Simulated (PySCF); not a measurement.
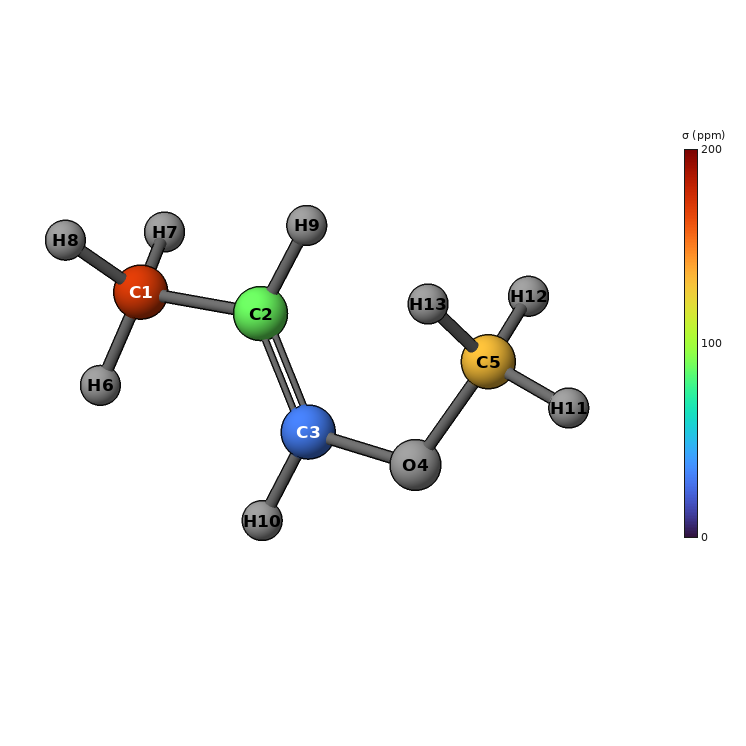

Atoms are coloured by their isotropic NMR shieldings (C only, the others grey). Computed geometry: GFN2-xTB optimisation. No frequency run is at hand to confirm it as a minimum. Level of theory: GIAO PBE0/pcSseg-1 NMR shielding, non-relativistic, gas phase (PySCF 2.14.0).

Give the isotropic NMR shieldings of the C atoms atom by atom.

| atom | σ (ppm) |
| --- | --- |
| C1 | 170.3 |
| C2 | 88.0 |
| C3 | 31.5 |
| C5 | 131.3 |

The PBE0/pcSseg-1 NMR shielding run behind this (13 atoms in its input) took 9 s of wall time on one thread (processor not recorded).
